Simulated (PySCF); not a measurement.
## C$_{11}$H$_{10}$: NMR shielding calculation

The run: NMR shielding calculation of C$_{11}$H$_{10}$, SMILES C=C1C=Cc2ccc(C)cc21. Method and program: GIAO wB97X-D/pcSseg-2 NMR shielding, non-relativistic, gas phase (PySCF 2.14.0).

The geometry comes from this level: PBE0-D3(BJ)/def2-SVP. Figures and captions count atoms from 1; the log counts them from 0 in places.

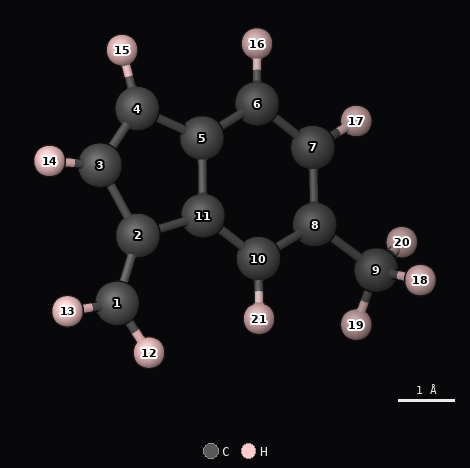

The structure (ball-and-stick view, seen at a tilt; atoms are numbered from 1 in the order of the input). Bond lengths as drawn: C–C 1.34 to 1.50 Å and C–H 1.09 to 1.10 Å.

## Summary

```csv
quantity,value
outcome,converged
total energy,−425.157051 hartree
HOMO,−7.81 eV
LUMO,−0.13 eV
dipole moment,0.47 D
"isotropic shielding, C",22.3 to 160.8 ppm
"isotropic shielding, H",23.6 to 29.1 ppm
hardware,"2 CPU threads, shared host"
wall time,3 min (CPU time 6.9 min)
peak memory,4.5 GiB
```

## Input file
```
{"job": {"kind": "nmr", "xc": "wB97X-D", "basis": "pcSseg-2", "pop": false}, "charge": 0, "multiplicity": 1}
C     -2.546078    -1.616219    -0.767980
C     -2.041269    -0.508436    -0.200122
C     -2.803107     0.591083     0.407749
C     -1.947498     1.533957     0.869700
C     -0.571077     1.114784     0.598825
C      0.654615     1.714812     0.863961
C      1.823550     1.055638     0.473154
C      1.794121    -0.187239    -0.173022
C      3.066722    -0.889440    -0.551365
C      0.548552    -0.781341    -0.438413
C     -0.617294    -0.136992    -0.055890
H     -1.897670    -2.384341    -1.196783
H     -3.624924    -1.783336    -0.818786
H     -3.891586     0.616156     0.463158
H     -2.223258     2.464719     1.367514
H      0.709554     2.684668     1.364695
H      2.791959     1.521947     0.674744
H      3.360933    -1.621345     0.219966
H      2.957224    -1.441768    -1.496612
H      3.900279    -0.181614    -0.665363
H      0.509867    -1.748898    -0.947883
```

The first line tells a small driver script what to run in PySCF; the rest is the geometry in Å.

Run as:
```bash
OMP_NUM_THREADS=2 python <driver script> task.json out
```

## The program's output
```
coarse grid: 18152 points
cycle   1  E = -425.1093514504  dE =  2.360e+00  |g| = 3.438e-01  |ddm| = 3.457e+00
cycle   2  E = -425.1388182332  dE = -2.947e-02  |g| = 1.783e-01  |ddm| = 6.837e-01
cycle   3  E = -425.1465807362  dE = -7.763e-03  |g| = 5.608e-02  |ddm| = 2.268e-01
cycle   4  E = -425.1472973002  dE = -7.166e-04  |g| = 2.936e-02  |ddm| = 8.299e-02
cycle   5  E = -425.1475044394  dE = -2.071e-04  |g| = 4.845e-03  |ddm| = 2.899e-02
cycle   6  E = -425.1475125364  dE = -8.097e-06  |g| = 2.248e-03  |ddm| = 7.604e-03
final grid: 177008 points
cycle   7  E = -425.1570406348  dE = -4.105e-04  |g| = 6.479e-03  |ddm| = 1.652e-01
cycle   8  E = -425.1570463526  dE = -5.718e-06  |g| = 4.479e-03  |ddm| = 1.767e-02
cycle   9  E = -425.1570510839  dE = -4.731e-06  |g| = 1.079e-03  |ddm| = 5.476e-03
cycle  10  E = -425.1570513323  dE = -2.483e-07  |g| = 5.601e-04  |ddm| = 1.997e-03
cycle  11  E = -425.1570514140  dE = -8.168e-08  |g| = 1.095e-04  |ddm| = 5.707e-04
cycle  12  E = -425.1570514177  dE = -3.783e-09  |g| = 4.705e-05  |ddm| = 1.760e-04
cycle  13  E = -425.1570514189  dE = -1.117e-09  |g| = 1.344e-05  |ddm| = 1.040e-04
cycle  14  E = -425.1570514190  dE = -1.568e-10  |g| = 6.244e-06  |ddm| = 2.961e-05
```

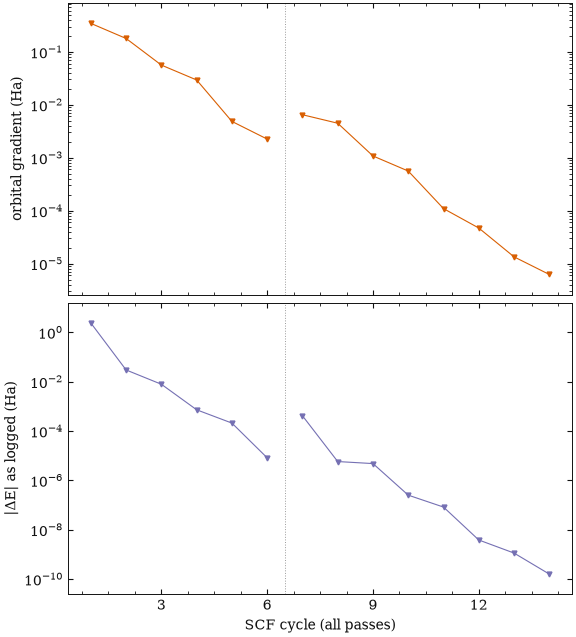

Convergence of the self-consistent field: orbital gradient and size of the energy change against the SCF cycle. The dotted line marks the change from a coarse to the final integration grid. The first 6 cycles use a coarse grid, the final grid takes over at cycle 7, and the field converges after 14 cycles in all.

```
converged SCF energy = -425.1570514190

GIAO shielding tensors (ppm)
atom      isotropic    diamagn.    paramagn.     s11        s22        s33       span
  0 C       59.460     254.256    -194.796    -42.168     56.479    164.069    206.237
  1 C       22.255     254.488    -232.232    -90.004     23.818    132.953    222.957
  2 C       43.368     256.450    -213.083    -65.283     59.941    135.445    200.728
  3 C       37.968     255.337    -217.368    -72.344     49.005    137.244    209.587
  4 C       30.865     255.504    -224.639    -57.314      2.867    147.044    204.359
  5 C       53.445     254.250    -200.805    -45.953     38.549    167.738    213.691
  6 C       44.673     253.117    -208.444    -63.863     41.116    156.767    220.630
  7 C       36.572     254.296    -217.724    -72.094     10.446    171.363    243.457
  8 C      160.809     235.884     -75.075    138.396    156.709    187.322     48.926
  9 C       52.964     257.689    -204.725    -46.236     40.816    164.312    210.547
 10 C       35.742     252.872    -217.130    -63.502     14.690    156.038    219.540
 11 H       24.971      33.423      -8.452     22.260     23.733     28.921      6.661
 12 H       25.439      28.621      -3.182     23.413     23.860     29.043      5.630
 13 H       24.684      30.508      -5.823     23.128     23.373     27.552      4.424
 14 H       24.266      31.138      -6.872     22.398     22.989     27.411      5.013
 15 H       24.023      32.574      -8.551     20.247     24.176     27.647      7.400
 16 H       24.058      32.862      -8.804     20.488     23.078     28.609      8.120
 17 H       28.756      27.728       1.028     25.389     26.341     34.538      9.149
 18 H       28.985      28.515       0.470     23.970     28.703     34.281     10.311
 19 H       29.094      27.604       1.489     24.022     28.791     34.469     10.448
 20 H       23.616      37.320     -13.704     19.304     22.166     29.378     10.074
```

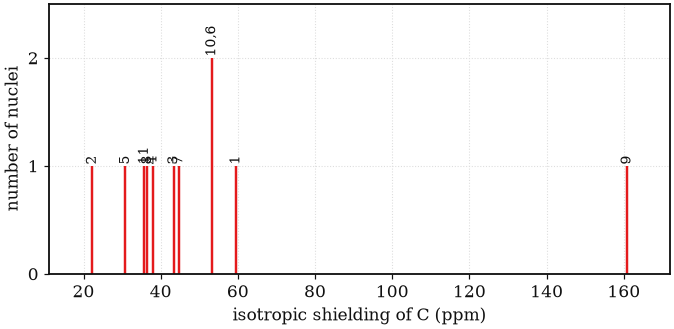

Isotropic shieldings of the carbon nuclei in this fixed geometry, labelled by atom number; shielding grows to the right, so chemical shift grows to the left. The least shielded is C2 (22.3 ppm), the most shielded C9 (160.8 ppm).

Hardware: 2 threads of AMD EPYC 7R43. The machine was shared with other jobs.
